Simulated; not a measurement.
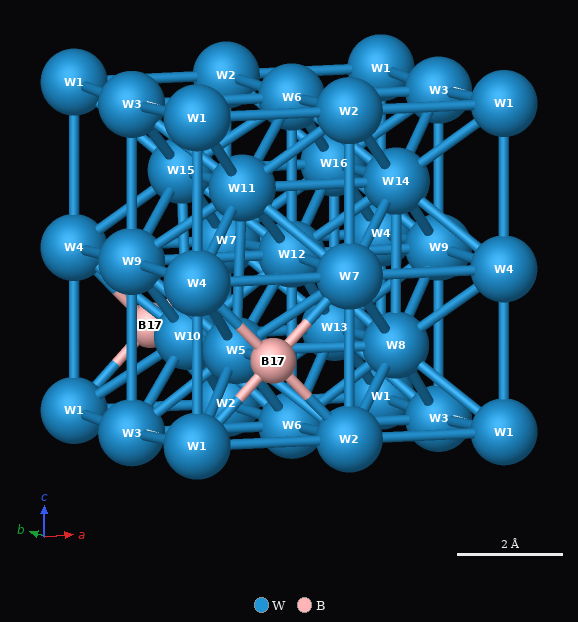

*The starting structure (ball-and-stick view of the cell of the calculation, seen slightly off an axis; atoms are numbered from 1 in the order of the input).*

Near neighbours in the crystal (not all of them lie inside the picture): W has 1 B at 2.21 to 2.22 Å and 14 W at 2.73 to 3.19 Å; W has 14 W at 2.64 to 3.30 Å; W has 1 B at 1.92 Å and 13 W at 2.49 to 3.18 Å; B has 6 W at 1.92 to 2.22 Å.

Molecular dynamics of W16B (part 1 of 4)

The run: molecular dynamics of W16B (defect cell, 17 atoms in the cell). Method and program: DFT LDA, scalar-relativistic, plane waves, PAW, no spin polarisation.

It belongs to a series of runs on one base structure; here: dynamics from the start. Figures and captions count atoms from 1; the log counts them from 0 in places.

What the program printed
```
Warning: md: disabling space-group detection — thermal motion breaks the input geometry's symmetry, so no spatial operation reduces the k-mesh or symmetrises the density; time reversal is kept, so that k and −k are solved as one point where they differ and the mesh holds both, and exact exchange and, on two spinor components, a DFT+U term hold to it where the run has them: on two components no moment then forms, and a state that bears one, which a typed moment (crystal.atoms[].spin; refused beside efield: under a hybrid functional) reaches, can lie lower, under hf by electronvolts; crystal.symmetry.detect: false (a key that needs symmetry detection or time reversal refuses this as the deck is read) with time_reversal: false beside it drops time reversal too
Engine: dft, aarch64-unknown-linux-gnu
Pseudopotentials: kind: paw
Pseudopotential: W, paw, valence charge 14, recommended cutoff 420 eV (normal), W.paw
Pseudopotential: B, paw, valence charge 3, recommended cutoff 420 eV (normal), B.paw
Functional definition: SPW92
  exchange = slater_x
  correlation = pw_c
Crystal: 17 atoms, lattice volume = 252.436 Å³
Basis set: ecut = 420 eV, 4945 PW (Γ)
Bands: 137, of which v1, the nominal top of the filled ones, is band 114 counted from 1 (113 counted from 0)
Symmetry: 1 space group operations
k-points: 8
Non-local potential: W, projectors of the file, l = 0: 3, l = 1: 2, l = 2: 2, l = 3: 1
Non-local potential: B, projectors of the file, l = 0: 2, l = 1: 2, l = 2: 1
PAW form: soft (Blöchl's): semilocal exchange-correlation on the pseudo side does not see the compensation charge
PAW frozen core: W, regenerated for the run's functional, and the local potential with it (the file was generated under x = pbe(κ = 0.804, μ = 0.2195149727645171), c = pbe(β = 0.06672455060314922))
PAW frozen core: B, regenerated for the run's functional, and the local potential with it (the file was generated under x = pbe(κ = 0.804, μ = 0.2195149727645171), c = pbe(β = 0.06672455060314922))
PAW one-centre angular grid: W, 590 points (default); XC on 64 Gauss nodes
PAW one-centre angular grid: B, 110 points (default); XC on 64 Gauss nodes
Initial density: superposition of atomic densities (neutral atoms: chi_scale 0, normalization atom), corrected by the library's trained network
Initial wavefunctions: pseudopotential atomic-orbital guess
Functional: x = slater, c = lda
SCF iter   1: F=—  HF=-162225.441998 eV  |F-HF|=—  |Δ(HF+E_count)|=         —  Δρ=9.45e-3  dr2=3.51e-1  ethr=1.77e-3  ⟨swp⟩=5.5  Hψ=4125  notcnv=0
preconditioner: auto → Kerker (q_TF=auto, 2.680 Å⁻¹)  [metal: Δε(μ)=0.190 eV  Ē_g=5.388 eV  σ=0.100 eV  W_gap=0.39  n_scr=80 (ndim 8)  ℏωp=23.3 eV  f_vac=0.000  D(μ)=7.66/eV (n_scr^D=56)]
SCF iter   2: F=—  HF=-162225.388308 eV  |F-HF|=—  |Δ(HF+E_count)|=   5.37e-2  Δρ=5.63e-3  dr2=1.26e-1  ethr=1.55e-4  ⟨swp⟩=1.0  Hψ=1264  notcnv=0
SCF iter   3: F=—  HF=-162225.358931 eV  |F-HF|=—  |Δ(HF+E_count)|=   2.94e-2  Δρ=6.14e-4  dr2=1.10e-3  ethr=5.55e-5  ⟨swp⟩=2.0  Hψ=1459  notcnv=0
SCF iter   4: F=—  HF=-162225.358638 eV  |F-HF|=—  |Δ(HF+E_count)|=   2.92e-4  Δρ=1.08e-4  dr2=3.32e-5  ethr=4.86e-7  ⟨swp⟩=2.0  Hψ=1725  notcnv=0
SCF iter   5: F=—  HF=-162225.358627 eV  |F-HF|=—  |Δ(HF+E_count)|=   1.09e-5  Δρ=2.43e-5  dr2=2.61e-6  ethr=1.46e-8  ⟨swp⟩=2.0  Hψ=1490  notcnv=0
SCF iter   6: F=—  HF=-162225.358351 eV  |F-HF|=—  |Δ(HF+E_count)|=   2.76e-4  Δρ=4.50e-6  dr2=7.53e-8  ethr=1.15e-9  ⟨swp⟩=2.0  Hψ=1475  notcnv=0  defer=2
SCF iter   7: F=-162225.358351 eV  HF=-162225.358351 eV  |F-HF|=9.31e-10  |Δ(HF+E_count)|=   1.27e-8  Δρ=6.83e-7  dr2=1.48e-9  ethr=7.49e-12  ⟨swp⟩=5.0  Hψ=3681  notcnv=0
SCF 1 converged in 7 iterations: F = -162225.358351 eV  dr2 = 1.48e-9
  greatest PAW one-centre occupation: 1.000 electrons in one spin orbital (limit 2), on the W atom at site 7 (counted from 0), in its partial waves of l = 0
md step     0: t =     0.00 fs  T =   564.7 K  F+E_penalty+E_count = -162225.35835138 eV  E_kin = 1.240896 eV  (7 SCF iters)
Initial density: handed on by an earlier stage of this run
Initial wavefunctions: those handed on with the density
iter 1 solved again at ethr=1.15e-6 eV; its pass at ethr=3.10e-3 eV (dr2=2.62e-3 eV) is discarded
SCF iter   1: F=—  HF=-162225.357164 eV  |F-HF|=—  |Δ(HF+E_count)|=         —  Δρ=8.00e-4  dr2=2.81e-3  ethr=1.15e-6  ⟨swp⟩=2.5  Hψ=4667  notcnv=0
preconditioner: auto → Kerker (q_TF=auto, 2.680 Å⁻¹)  [metal: Δε(μ)=0.199 eV  Ē_g=5.409 eV  σ=0.100 eV  W_gap=0.40  n_scr=80 (ndim 8)  ℏωp=23.3 eV  f_vac=0.000  D(μ)=7.98/eV (n_scr^D=56)]
SCF iter   2: F=—  HF=-162225.356763 eV  |F-HF|=—  |Δ(HF+E_count)|=   4.01e-4  Δρ=4.45e-4  dr2=8.92e-4  ethr=1.15e-6  ⟨swp⟩=2.0  Hψ=1269  notcnv=0
SCF iter   3: F=—  HF=-162225.356568 eV  |F-HF|=—  |Δ(HF+E_count)|=   1.95e-4  Δρ=4.74e-5  dr2=1.36e-5  ethr=3.93e-7  ⟨swp⟩=2.0  Hψ=1496  notcnv=0
SCF iter   4: F=—  HF=-162225.356284 eV  |F-HF|=—  |Δ(HF+E_count)|=   2.84e-4  Δρ=1.18e-5  dr2=3.97e-7  ethr=5.99e-9  ⟨swp⟩=2.0  Hψ=1501  notcnv=0
iter 5 did not close the SCF: its close was put off for the readings that it lacked (scf_convergence_deferred on its scf_iter line)
SCF iter   5: F=-162225.356284 eV  HF=-162225.356284 eV  |F-HF|=1.23e-8  |Δ(HF+E_count)|=   1.16e-7  Δρ=1.78e-6  dr2=1.61e-8  ethr=1.75e-10  ⟨swp⟩=2.0  Hψ=1522  notcnv=0
SCF iter   6: F=-162225.356284 eV  HF=-162225.356284 eV  |F-HF|=6.69e-10  |Δ(HF+E_count)|=   3.55e-9  Δρ=3.77e-7  dr2=7.81e-10  ethr=7.08e-12  ⟨swp⟩=2.1  Hψ=3526  notcnv=0
SCF 2 converged in 6 iterations: F = -162225.356284 eV  dr2 = 7.81e-10
  greatest PAW one-centre occupation: 1.000 electrons in one spin orbital (limit 2), on the W atom at site 14 (counted from 0), in its partial waves of l = 0
md step     1: t =     1.00 fs  T =   577.1 K  F+E_penalty+E_count = -162225.35628352 eV  E_kin = 1.268232 eV  (6 SCF iters)
[... from here on the SCF iterations and repeated set-up lines of each step are left out, up to the last step ...]
SCF 3 converged in 6 iterations: F = -162225.349390 eV  dr2 = 7.97e-10
md step     2: t =     2.00 fs  T =   606.7 K  F+E_penalty+E_count = -162225.34939045 eV  E_kin = 1.333160 eV  (6 SCF iters)
md step     3: t =     3.00 fs  T =   593.2 K  F+E_penalty+E_count = -162225.33915523 eV  E_kin = 1.303412 eV  (6 SCF iters)
md step     4: t =     4.00 fs  T =   591.0 K  F+E_penalty+E_count = -162225.32727150 eV  E_kin = 1.298648 eV  (6 SCF iters)
md step     5: t =     5.00 fs  T =   621.7 K  F+E_penalty+E_count = -162225.31418348 eV  E_kin = 1.366095 eV  (4 SCF iters)
md step     6: t =     6.00 fs  T =   635.6 K  F+E_penalty+E_count = -162225.30067816 eV  E_kin = 1.396613 eV  (4 SCF iters)
md step     7: t =     7.00 fs  T =   661.1 K  F+E_penalty+E_count = -162225.28676946 eV  E_kin = 1.452780 eV  (4 SCF iters)
md step     8: t =     8.00 fs  T =   606.2 K  F+E_penalty+E_count = -162225.27295769 eV  E_kin = 1.332054 eV  (4 SCF iters)
md step     9: t =     9.00 fs  T =   611.9 K  F+E_penalty+E_count = -162225.25878808 eV  E_kin = 1.344655 eV  (4 SCF iters)
md step    10: t =    10.00 fs  T =   639.8 K  F+E_penalty+E_count = -162225.24294119 eV  E_kin = 1.405879 eV  (6 SCF iters)
md step    11: t =    11.00 fs  T =   582.3 K  F+E_penalty+E_count = -162225.22643410 eV  E_kin = 1.279532 eV  (5 SCF iters)
md step    12: t =    12.00 fs  T =   632.5 K  F+E_penalty+E_count = -162225.20927957 eV  E_kin = 1.389764 eV  (5 SCF iters)
md step    13: t =    13.00 fs  T =   597.7 K  F+E_penalty+E_count = -162225.18811822 eV  E_kin = 1.313421 eV  (5 SCF iters)
md step    14: t =    14.00 fs  T =   597.3 K  F+E_penalty+E_count = -162225.16423236 eV  E_kin = 1.312522 eV  (4 SCF iters)
md step    15: t =    15.00 fs  T =   577.5 K  F+E_penalty+E_count = -162225.13982265 eV  E_kin = 1.268905 eV  (4 SCF iters)
md step    16: t =    16.00 fs  T =   498.3 K  F+E_penalty+E_count = -162225.11642509 eV  E_kin = 1.095007 eV  (5 SCF iters)
md step    17: t =    17.00 fs  T =   541.8 K  F+E_penalty+E_count = -162225.09355383 eV  E_kin = 1.190457 eV  (4 SCF iters)
md step    18: t =    18.00 fs  T =   529.8 K  F+E_penalty+E_count = -162225.06948360 eV  E_kin = 1.164119 eV  (4 SCF iters)
md step    19: t =    19.00 fs  T =   550.0 K  F+E_penalty+E_count = -162225.04358843 eV  E_kin = 1.208627 eV  (4 SCF iters)
md step    20: t =    20.00 fs  T =   603.8 K  F+E_penalty+E_count = -162225.01465108 eV  E_kin = 1.326896 eV  (6 SCF iters)
md step    21: t =    21.00 fs  T =   561.6 K  F+E_penalty+E_count = -162224.98334014 eV  E_kin = 1.234160 eV  (4 SCF iters)
md step    22: t =    22.00 fs  T =   597.7 K  F+E_penalty+E_count = -162224.95133450 eV  E_kin = 1.313429 eV  (5 SCF iters)
md step    23: t =    23.00 fs  T =   623.5 K  F+E_penalty+E_count = -162224.91736517 eV  E_kin = 1.370073 eV  (4 SCF iters)
md step    24: t =    24.00 fs  T =   592.2 K  F+E_penalty+E_count = -162224.88114967 eV  E_kin = 1.301233 eV  (4 SCF iters)
md step    25: t =    25.00 fs  T =   565.2 K  F+E_penalty+E_count = -162224.84406414 eV  E_kin = 1.241979 eV  (5 SCF iters)
md step    26: t =    26.00 fs  T =   576.8 K  F+E_penalty+E_count = -162224.80499462 eV  E_kin = 1.267464 eV  (4 SCF iters)
md step    27: t =    27.00 fs  T =   526.0 K  F+E_penalty+E_count = -162224.76442690 eV  E_kin = 1.155897 eV  (4 SCF iters)
md step    28: t =    28.00 fs  T =   556.8 K  F+E_penalty+E_count = -162224.72342199 eV  E_kin = 1.223448 eV  (4 SCF iters)
md step    29: t =    29.00 fs  T =   520.6 K  F+E_penalty+E_count = -162224.68179313 eV  E_kin = 1.143949 eV  (4 SCF iters)
md step    30: t =    30.00 fs  T =   505.0 K  F+E_penalty+E_count = -162224.64081544 eV  E_kin = 1.109590 eV  (6 SCF iters)
md step    31: t =    31.00 fs  T =   449.7 K  F+E_penalty+E_count = -162224.59918744 eV  E_kin = 0.988183 eV  (4 SCF iters)
md step    32: t =    32.00 fs  T =   471.9 K  F+E_penalty+E_count = -162224.55626827 eV  E_kin = 1.037035 eV  (5 SCF iters)
md step    33: t =    33.00 fs  T =   475.9 K  F+E_penalty+E_count = -162224.51496781 eV  E_kin = 1.045761 eV  (4 SCF iters)
md step    34: t =    34.00 fs  T =   512.8 K  F+E_penalty+E_count = -162224.47469680 eV  E_kin = 1.126794 eV  (4 SCF iters)
md step    35: t =    35.00 fs  T =   500.6 K  F+E_penalty+E_count = -162224.43317145 eV  E_kin = 1.099954 eV  (4 SCF iters)
md step    36: t =    36.00 fs  T =   492.7 K  F+E_penalty+E_count = -162224.39494080 eV  E_kin = 1.082757 eV  (4 SCF iters)
md step    37: t =    37.00 fs  T =   469.5 K  F+E_penalty+E_count = -162224.36604251 eV  E_kin = 1.031604 eV  (5 SCF iters)
md step    38: t =    38.00 fs  T =   502.6 K  F+E_penalty+E_count = -162224.34420442 eV  E_kin = 1.104346 eV  (4 SCF iters)
md step    39: t =    39.00 fs  T =   467.9 K  F+E_penalty+E_count = -162224.33065786 eV  E_kin = 1.028174 eV  (4 SCF iters)
md step    40: t =    40.00 fs  T =   467.2 K  F+E_penalty+E_count = -162224.32488188 eV  E_kin = 1.026623 eV  (6 SCF iters)
md step    41: t =    41.00 fs  T =   427.6 K  F+E_penalty+E_count = -162224.31913957 eV  E_kin = 0.939682 eV  (4 SCF iters)
md step    42: t =    42.00 fs  T =   458.9 K  F+E_penalty+E_count = -162224.31078834 eV  E_kin = 1.008371 eV  (4 SCF iters)
md step    43: t =    43.00 fs  T =   451.6 K  F+E_penalty+E_count = -162224.29709023 eV  E_kin = 0.992252 eV  (4 SCF iters)
md step    44: t =    44.00 fs  T =   429.8 K  F+E_penalty+E_count = -162224.27978989 eV  E_kin = 0.944527 eV  (4 SCF iters)
md step    45: t =    45.00 fs  T =   426.4 K  F+E_penalty+E_count = -162224.26220034 eV  E_kin = 0.937075 eV  (4 SCF iters)
md step    46: t =    46.00 fs  T =   390.1 K  F+E_penalty+E_count = -162224.24266121 eV  E_kin = 0.857117 eV  (4 SCF iters)
md step    47: t =    47.00 fs  T =   414.0 K  F+E_penalty+E_count = -162224.22193230 eV  E_kin = 0.909789 eV  (4 SCF iters)
md step    48: t =    48.00 fs  T =   401.7 K  F+E_penalty+E_count = -162224.20012683 eV  E_kin = 0.882731 eV  (4 SCF iters)
md step    49: t =    49.00 fs  T =   368.0 K  F+E_penalty+E_count = -162224.17848061 eV  E_kin = 0.808563 eV  (4 SCF iters)
md step    50: t =    50.00 fs  T =   381.1 K  F+E_penalty+E_count = -162224.15849917 eV  E_kin = 0.837469 eV  (6 SCF iters)
md step    51: t =    51.00 fs  T =   429.4 K  F+E_penalty+E_count = -162224.13785569 eV  E_kin = 0.943490 eV  (5 SCF iters)
md step    52: t =    52.00 fs  T =   405.9 K  F+E_penalty+E_count = -162224.11585131 eV  E_kin = 0.892041 eV  (4 SCF iters)
md step    53: t =    53.00 fs  T =   429.7 K  F+E_penalty+E_count = -162224.09440658 eV  E_kin = 0.944132 eV  (5 SCF iters)
md step    54: t =    54.00 fs  T =   452.3 K  F+E_penalty+E_count = -162224.07395181 eV  E_kin = 0.993979 eV  (4 SCF iters)
md step    55: t =    55.00 fs  T =   430.8 K  F+E_penalty+E_count = -162224.05628596 eV  E_kin = 0.946598 eV  (4 SCF iters)
md step    56: t =    56.00 fs  T =   390.5 K  F+E_penalty+E_count = -162224.04322944 eV  E_kin = 0.858164 eV  (4 SCF iters)
md step    57: t =    57.00 fs  T =   369.2 K  F+E_penalty+E_count = -162224.03082222 eV  E_kin = 0.811183 eV  (4 SCF iters)
md step    58: t =    58.00 fs  T =   407.4 K  F+E_penalty+E_count = -162224.01596492 eV  E_kin = 0.895270 eV  (5 SCF iters)
md step    59: t =    59.00 fs  T =   407.0 K  F+E_penalty+E_count = -162224.00157290 eV  E_kin = 0.894323 eV  (4 SCF iters)
md step    60: t =    60.00 fs  T =   415.2 K  F+E_penalty+E_count = -162223.98863805 eV  E_kin = 0.912310 eV  (6 SCF iters)
md step    61: t =    61.00 fs  T =   390.4 K  F+E_penalty+E_count = -162223.97976688 eV  E_kin = 0.857778 eV  (4 SCF iters)
md step    62: t =    62.00 fs  T =   483.2 K  F+E_penalty+E_count = -162223.97935450 eV  E_kin = 1.061814 eV  (5 SCF iters)
md step    63: t =    63.00 fs  T =   473.7 K  F+E_penalty+E_count = -162223.98537263 eV  E_kin = 1.040970 eV  (4 SCF iters)
md step    64: t =    64.00 fs  T =   481.2 K  F+E_penalty+E_count = -162223.99605929 eV  E_kin = 1.057393 eV  (4 SCF iters)
md step    65: t =    65.00 fs  T =   495.0 K  F+E_penalty+E_count = -162224.00846797 eV  E_kin = 1.087651 eV  (4 SCF iters)
md step    66: t =    66.00 fs  T =   472.0 K  F+E_penalty+E_count = -162224.01686313 eV  E_kin = 1.037242 eV  (4 SCF iters)
md step    67: t =    67.00 fs  T =   537.5 K  F+E_penalty+E_count = -162224.02105358 eV  E_kin = 1.181013 eV  (4 SCF iters)
md step    68: t =    68.00 fs  T =   574.7 K  F+E_penalty+E_count = -162224.02022825 eV  E_kin = 1.262920 eV  (4 SCF iters)
md step    69: t =    69.00 fs  T =   641.3 K  F+E_penalty+E_count = -162224.01024785 eV  E_kin = 1.409269 eV  (4 SCF iters)
md step    70: t =    70.00 fs  T =   611.9 K  F+E_penalty+E_count = -162223.99107714 eV  E_kin = 1.344668 eV  (6 SCF iters)
md step    71: t =    71.00 fs  T =   632.7 K  F+E_penalty+E_count = -162223.96986052 eV  E_kin = 1.390364 eV  (4 SCF iters)
md step    72: t =    72.00 fs  T =   643.1 K  F+E_penalty+E_count = -162223.95302988 eV  E_kin = 1.413217 eV  (4 SCF iters)
md step    73: t =    73.00 fs  T =   644.2 K  F+E_penalty+E_count = -162223.95100146 eV  E_kin = 1.415495 eV  (4 SCF iters)
md step    74: t =    74.00 fs  T =   660.9 K  F+E_penalty+E_count = -162223.96150609 eV  E_kin = 1.452366 eV  (4 SCF iters)
md step    75: t =    75.00 fs  T =   703.5 K  F+E_penalty+E_count = -162223.97917734 eV  E_kin = 1.545833 eV  (4 SCF iters)
md step    76: t =    76.00 fs  T =   685.7 K  F+E_penalty+E_count = -162224.00238689 eV  E_kin = 1.506755 eV  (4 SCF iters)
md step    77: t =    77.00 fs  T =   717.1 K  F+E_penalty+E_count = -162224.02585097 eV  E_kin = 1.575704 eV  (4 SCF iters)
md step    78: t =    78.00 fs  T =   675.2 K  F+E_penalty+E_count = -162224.04380890 eV  E_kin = 1.483636 eV  (4 SCF iters)
md step    79: t =    79.00 fs  T =   704.5 K  F+E_penalty+E_count = -162224.05445490 eV  E_kin = 1.548057 eV  (4 SCF iters)
md step    80: t =    80.00 fs  T =   661.8 K  F+E_penalty+E_count = -162224.05755928 eV  E_kin = 1.454327 eV  (6 SCF iters)
md step    81: t =    81.00 fs  T =   680.3 K  F+E_penalty+E_count = -162224.05160494 eV  E_kin = 1.494965 eV  (4 SCF iters)
```

Timing: a run of the LDA dynamics calculation behind this (17 atoms in its input) needed 13 min of wall time on 2 threads of Arm Neoverse V1. The command was `dft run input.yaml --threads 2 --pin off --max-ram 5120MiB --backend cpu --events-out ev --progress --plain --runs-dir out`. The host was shared with other jobs. The program was a development build.
